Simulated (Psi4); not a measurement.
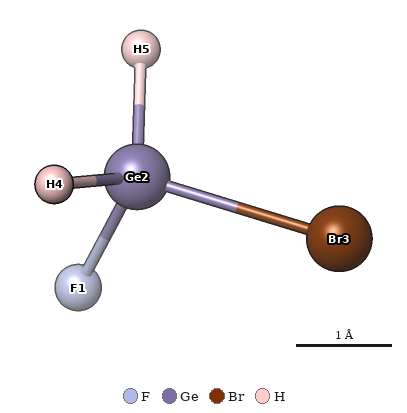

Figure 1. The input geometry (ball-and-stick view, seen at a tilt; atoms are numbered from 1 in the order of the input). Sticks mark near contacts.

## Energy and gradient calculation, with input and output: GeH₂BrF

GeH₂BrF, computed with B3LYP/def2-SVP, RKS (Psi4 1.11).

The geometry comes from this level: PBE0-D4/def2-TZVP.

Input (calc.py)
```python
import psi4

psi4.set_memory('1600 MB')
psi4.set_num_threads(1)
psi4.core.set_output_file('output.dat', False)

m = psi4.geometry("""
0 1
F     -1.404200    -0.636400     0.708300
Ge    -0.067600     0.121600    -0.088700
Br     1.786000    -1.117800     0.415200
H      0.076200     1.519100     0.514700
H     -0.340400     0.039900    -1.590900
units angstrom
symmetry c1
""")

psi4.set_options({
    'basis': 'def2-SVP',
    'reference': 'rks',
    'scf_type': 'df',
})

e_tot = psi4.gradient("B3LYP", molecule=m)
print('gradient / Eh bohr^-1')
print(e_tot.np.round(6))
```

Launch command:
```bash
python calc.py
```

The program's output
```
gradient() will perform analytic gradient computation.

   => Loading Basis Set <=

    Name: DEF2-SVP
    Role: ORBITAL
    Keyword: BASIS

         ---------------------------------------------------------
                                   SCF
                              RKS Reference
                        1 Threads,   1525 MiB Core
         ---------------------------------------------------------

  ==> Geometry <==

    Molecular point group: c1
    Full point group: C1

    Geometry (in Angstrom), charge = 0, multiplicity = 1:

       Center              X                  Y                   Z               Mass
    ------------   -----------------  -----------------  -----------------  -----------------
         F           -2.031206135839    -0.120186914299     0.486377417232    18.998403162730
         GE          -0.694606135839     0.637813085701    -0.310622582768    73.921177761000
         BR           1.158993864161    -0.601586914299     0.193277417232    78.918337600000
         H           -0.550806135839     2.035313085701     0.292777417232     1.007825032230
         H           -0.967406135839     0.556113085701    -1.812822582768     1.007825032230

  Running in c1 symmetry.

  Rotational constants: A =      0.40309  B =      0.06379  C =      0.05633 [cm^-1]
  Rotational constants: A =  12084.46964  B =   1912.30986  C =   1688.82460 [MHz]
  Nuclear repulsion =  436.528656940580106

  Charge       = 0
  Multiplicity = 1
  Electrons    = 78
  Nalpha       = 39
  Nbeta        = 39

  ==> Algorithm <==

  SCF Algorithm Type is DF.
  DIIS enabled.
  MOM disabled.
  Fractional occupation disabled.
  Guess Type is SAD.
  Energy threshold   = 1.00e-08
  Density threshold  = 1.00e-08
  Integral threshold = 1.00e-12

  ==> Primary Basis <==

  Basis Set: DEF2-SVP
    Blend: DEF2-SVP
    Number of shells: 36
    Number of basis functions: 88
    Number of Cartesian functions: 95
    Spherical Harmonics?: true
    Max angular momentum: 2

  ==> DFT Potential <==

   => LibXC <=

    Version 7.1.2

   => Composite Functional: B3LYP <=

    B3LYP Hyb-GGA Exchange-Correlation Functional

    Deriv               =              1
    GGA                 =           TRUE
    Meta                =          FALSE

    Exchange Hybrid     =           TRUE
    MP2 Hybrid          =          FALSE

   => Exchange Functionals <=

    0.0800   Slater exchange
    0.7200         Becke 88

   => Exact (HF) Exchange <=

    0.2000               HF

   => Correlation Functionals <=

    0.1900   Vosko, Wilk & Nusair (VWN5_RPA)
    0.8100   Lee, Yang & Parr

   => LibXC Density Thresholds  <==

    XC_HYB_GGA_XC_B3LYP:  1.00E-15

   => Molecular Quadrature <=

    Radial Scheme          =       TREUTLER
    Pruning Scheme         =           NONE
    Nuclear Scheme         =       TREUTLER

    Blocking Scheme        =         OCTREE
    BS radius alpha        =              1
    Pruning alpha          =              1
    Radial Points          =             75
    Spherical Points       =            302
    Total Points           =         107676
    Total Blocks           =            865
    Max Points             =            255
    Max Functions          =             85
    Weights Tolerance      =       1.00E-15

   => Loading Basis Set <=

    Name: (DEF2-SVP AUX)
    Role: JKFIT
    Keyword: DF_BASIS_SCF

  ==> Integral Setup <==

  DFHelper Memory: AOs need 0.040 GiB; user supplied 0.930 GiB.
  SCF_SUBTYPE=INCORE selected. In-core MEM_DF algorithm will be used.
  Using in-core AOs.

  ==> MemDFJK: Density-Fitted J/K Matrices <==

    J tasked:                   Yes
    K tasked:                   Yes
    wK tasked:                   No
    Memory [MiB]:               952
    Algorithm:                 Core
    Schwarz Cutoff:           1E-12
    Mask sparsity (%):       5.1653
    Fitting Condition:        1E-10

   => Auxiliary Basis Set <=

  Basis Set: (DEF2-SVP AUX)
    Blend: DEF2-UNIVERSAL-JKFIT
    Number of shells: 157
    Number of basis functions: 645
    Number of Cartesian functions: 875
    Spherical Harmonics?: true
    Max angular momentum: 5

  Cached 100.0% of DFT collocation blocks in 0.187 [GiB].

  Minimum eigenvalue in the overlap matrix is 1.4651566226E-02.
  Reciprocal condition number of the overlap matrix is 3.9322328356E-03.
    Using symmetric orthogonalization.

  ==> Pre-Iterations <==

  SCF Guess: Superposition of Atomic Densities via on-the-fly atomic UHF (no occupation information).

   -------------------------
    Irrep   Nso     Nmo
   -------------------------
     A         88      88
   -------------------------
    Total      88      88
   -------------------------

  ==> Iterations <==

                           Total Energy        Delta E     RMS |[F,P]|

   @DF-RKS iter SAD: -4746.87202214331592   -4.74687e+03   0.00000e+00
   @DF-RKS iter   1: -4750.20238413729294   -3.33036e+00   3.05674e-02 ADIIS/DIIS
   @DF-RKS iter   2: -4748.66518395593812    1.53720e+00   4.97243e-02 ADIIS/DIIS
   @DF-RKS iter   3: -4751.66576334735691   -3.00058e+00   4.59236e-03 ADIIS/DIIS
   @DF-RKS iter   4: -4751.68356326792764   -1.77999e-02   2.03675e-03 ADIIS/DIIS
   @DF-RKS iter   5: -4751.69109981157180   -7.53654e-03   5.37887e-04 ADIIS/DIIS
   @DF-RKS iter   6: -4751.69193347602868   -8.33664e-04   8.36318e-05 DIIS
   @DF-RKS iter   7: -4751.69195293843404   -1.94624e-05   2.77985e-05 DIIS
   @DF-RKS iter   8: -4751.69195640145244   -3.46302e-06   4.44867e-06 DIIS
   @DF-RKS iter   9: -4751.69195648996629   -8.85138e-08   3.02737e-07 DIIS
   @DF-RKS iter  10: -4751.69195649043104   -4.64752e-10   7.43267e-08 DIIS
   @DF-RKS iter  11: -4751.69195649045469   -2.36469e-11   9.56048e-09 DIIS
  Energy and wave function converged.

  ==> Post-Iterations <==

   Electrons on quadrature grid:
      Ntotal   =   77.9999668493 ; deviation = -3.315e-05

    Orbital Energies [Eh]
    ---------------------

    Doubly Occupied:

       1A   -482.795010     2A   -398.764940     3A    -62.477403
       4A    -56.308944     5A    -56.306490     6A    -56.306323
       7A    -49.828860     8A    -44.363785     9A    -44.363062
      10A    -44.362157    11A    -24.665941    12A     -8.695610
      13A     -6.526733    14A     -6.517593    15A     -6.517041
      16A     -6.281939    17A     -4.458072    18A     -4.455973
      19A     -4.452341    20A     -2.641522    21A     -2.638985
      22A     -2.638524    23A     -2.631341    24A     -2.631331
      25A     -1.290382    26A     -1.280343    27A     -1.276512
      28A     -1.275446    29A     -1.275259    30A     -1.125527
      31A     -0.784073    32A     -0.577358    33A     -0.441441
      34A     -0.434582    35A     -0.424296    36A     -0.367435
      37A     -0.359885    38A     -0.309261    39A     -0.302249

    Virtual:

      40A     -0.023687    41A     -0.005020    42A      0.030623
      43A      0.078579    44A      0.151114    45A      0.241705
      46A      0.262044    47A      0.319482    48A      0.335978
      49A      0.363810    50A      0.396320    51A      0.443528
      52A      0.449824    53A      0.512075    54A      0.524381
      55A      0.531428    56A      0.578566    57A      0.586818
      58A      0.712118    59A      0.715538    60A      0.734103
      61A      0.797701    62A      0.817881    63A      1.026706
      64A      1.236241    65A      1.246670    66A      1.275973
      67A      1.481541    68A      1.509004    69A      1.626217
      70A      1.646991    71A      1.738731    72A      1.836225
      73A      1.888347    74A      2.355361    75A      2.381812
      76A      2.394776    77A      2.539154    78A      2.623021
      79A      3.097823    80A      3.103486    81A      3.129883
      82A      3.147476    83A      3.408622    84A      3.409002
      85A      3.459722    86A      3.485077    87A      3.509711
      88A      3.635747

    Final Occupation by Irrep:
              A
    DOCC [    39 ]
    NA   [    39 ]
    NB   [    39 ]

  @DF-RKS Final Energy: -4751.69195649045469

   => Energetics <=

    Nuclear Repulsion Energy =            436.5286569405801060
    One-Electron Energy =               -7487.4066375200427501
    Two-Electron Energy =                2445.3546617475221865
    DFT Exchange-Correlation Energy =    -146.1686376585143989
    Empirical Dispersion Energy =           0.0000000000000000
    VV10 Nonlocal Energy =                  0.0000000000000000
    Total Energy =                      -4751.6919564904546860

Computation Completed

Properties will be evaluated at   0.000000,   0.000000,   0.000000 [a0]

Properties computed using the SCF density matrix

 Multipole Moments:

 ------------------------------------------------------------------------------------
     Multipole            Electronic (a.u.)      Nuclear  (a.u.)        Total (a.u.)
 ------------------------------------------------------------------------------------

 L = 1.  Multiply by 2.5417464519 to convert [e a0] to [Debye]
 Dipole X            :          2.9063166           -2.7621722            0.1441444
 Dipole Y            :         -0.9798348            1.6331404            0.6533057
 Dipole Z            :          0.1131641           -0.6006711           -0.4875070
 Magnitude           :                                                    0.8277976

 ------------------------------------------------------------------------------------

	total time  =          3 seconds =       0.05 minutes

         ------------------------------------------------------------
                                   SCF GRAD
         ------------------------------------------------------------

  ==> Geometry <==

    Molecular point group: c1
    Full point group: C1

    Geometry (in Angstrom), charge = 0, multiplicity = 1:

       Center              X                  Y                   Z               Mass
    ------------   -----------------  -----------------  -----------------  -----------------
         F           -2.031206135839    -0.120186914299     0.486377417232    18.998403162730
         GE          -0.694606135839     0.637813085701    -0.310622582768    73.921177761000
         BR           1.158993864161    -0.601586914299     0.193277417232    78.918337600000
         H           -0.550806135839     2.035313085701     0.292777417232     1.007825032230
         H           -0.967406135839     0.556113085701    -1.812822582768     1.007825032230

  Nuclear repulsion =  436.528656940580106

  ==> Basis Set <==

  Basis Set: DEF2-SVP
    Blend: DEF2-SVP
    Number of shells: 36
    Number of basis functions: 88
    Number of Cartesian functions: 95
    Spherical Harmonics?: true
    Max angular momentum: 2

  ==> DFJKGrad: Density-Fitted SCF Gradients <==

    Gradient:                    1
    J tasked:                  Yes
    K tasked:                  Yes
    wK tasked:                  No
    Integrals threads:           1
    Memory [MiB]:             1144
    Schwarz Cutoff:          1E-12
    Fitting Condition:       1E-10

   => Auxiliary Basis Set <=

  Basis Set: (DEF2-SVP AUX)
    Blend: DEF2-UNIVERSAL-JKFIT
    Number of shells: 157
    Number of basis functions: 645
    Number of Cartesian functions: 875
    Spherical Harmonics?: true
    Max angular momentum: 5

  ==> DFT Potential <==

   => LibXC <=

    Version 7.1.2

   => Composite Functional: B3LYP <=

    B3LYP Hyb-GGA Exchange-Correlation Functional

    Deriv               =              1
    GGA                 =           TRUE
    Meta                =          FALSE

    Exchange Hybrid     =           TRUE
    MP2 Hybrid          =          FALSE

   => Exchange Functionals <=

    0.0800   Slater exchange
    0.7200         Becke 88

   => Exact (HF) Exchange <=

    0.2000               HF

   => Correlation Functionals <=

    0.1900   Vosko, Wilk & Nusair (VWN5_RPA)
    0.8100   Lee, Yang & Parr

   => LibXC Density Thresholds  <==

    XC_HYB_GGA_XC_B3LYP:  1.00E-15

   => Molecular Quadrature <=

    Radial Scheme          =       TREUTLER
    Pruning Scheme         =           NONE
    Nuclear Scheme         =       TREUTLER

    Blocking Scheme        =         OCTREE
    BS radius alpha        =              1
    Pruning alpha          =              1
    Radial Points          =             75
    Spherical Points       =            302
    Total Points           =         107676
    Total Blocks           =            865
    Max Points             =            255
    Max Functions          =             85
    Weights Tolerance      =       1.00E-15

  -Total Gradient:
     Atom            X                  Y                   Z
    ------   -----------------  -----------------  -----------------
       1        0.006271853054     0.002843378624    -0.003236951901
       2        0.000179200060    -0.004214722300     0.002914893349
       3       -0.006473804582     0.003625207813    -0.001266105003
       4       -0.000175463894    -0.001870171336    -0.000442548739
       5        0.000290383229    -0.000227340681     0.001902634360

	total time  =          1 seconds =       0.02 minutes
```

Standard output
```
gradient / Eh bohr^-1
[[ 0.006272  0.002843 -0.003237]
 [ 0.000179 -0.004215  0.002915]
 [-0.006474  0.003625 -0.001266]
 [-0.000175 -0.00187  -0.000443]
 [ 0.00029  -0.000227  0.001903]]
```

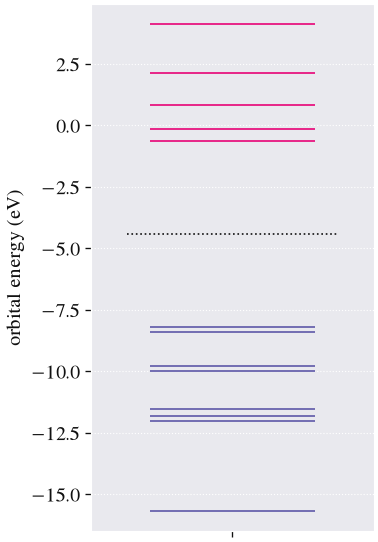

Figure 2. Orbital energies near the frontier; the dotted line parts filled from empty levels, and levels within 0.02 eV of each other stand side by side. Highest filled −8.22 eV, lowest empty −0.64 eV, 7.58 eV apart.

Results in brief

| quantity | value |
| --- | --- |
| outcome | converged |
| total energy | −4751.691956 hartree |
| basis functions | 88 |
| largest force | 0.391 eV/Å |
| HOMO | −8.22 eV |
| LUMO | −0.64 eV |
| dipole moment | 2.10 D |
| hardware | 1 thread of Intel Xeon (Granite Rapids), 16 GiB of memory available, shared host |
| wall time | 4.8 s |
| peak memory | 0.44 GiB |
